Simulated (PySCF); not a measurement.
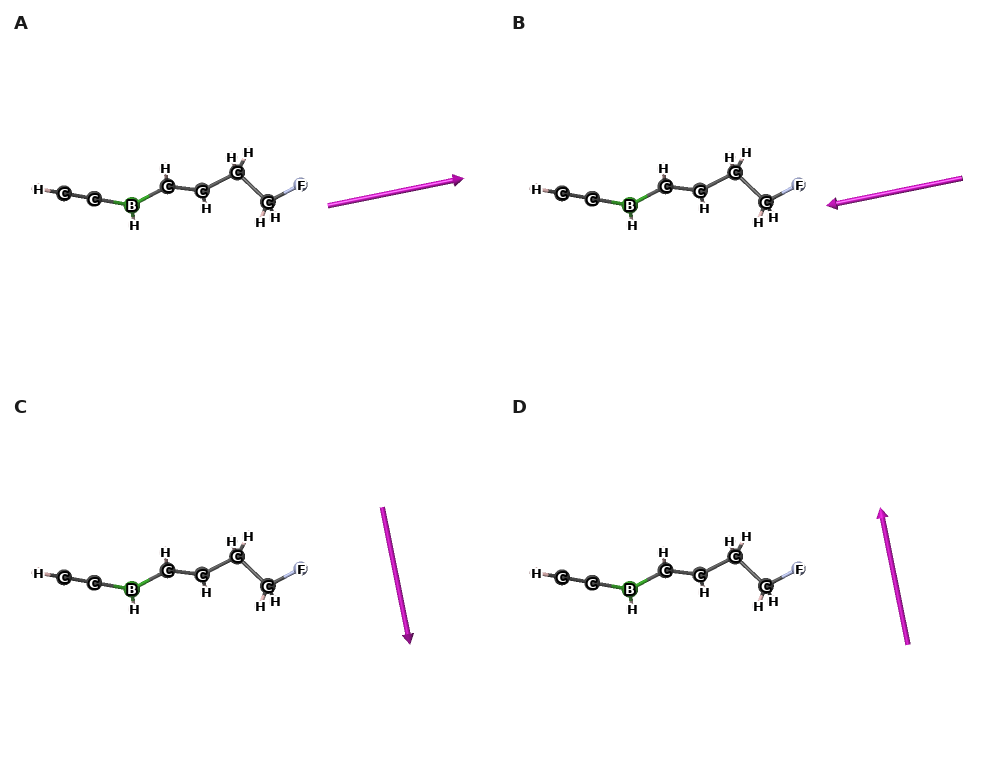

The same molecule four times, each with an arrow. The computed structure is the end point of a GFN2-xTB optimisation. No frequency run is at hand to confirm it as a minimum. Level of theory: PBE0/pcSseg-1, gas phase (PySCF 2.14.0).

### Which arrow points along the dipole moment, from the negative to the positive end?

B. The dipole moment is 0.69 D.

The geometry is semi-empirical. Around B such bond lengths and angles can be off by a tenth of an ångström or more and by several degrees, and values that hang on the shape move with them.

The PBE0/pcSseg-1 NMR shielding run behind this (16 atoms in its input) took 38 s (wall time) on one thread of Arm Neoverse N1, with a peak memory of 0.78 GiB. The host was shared, so the time is rough.
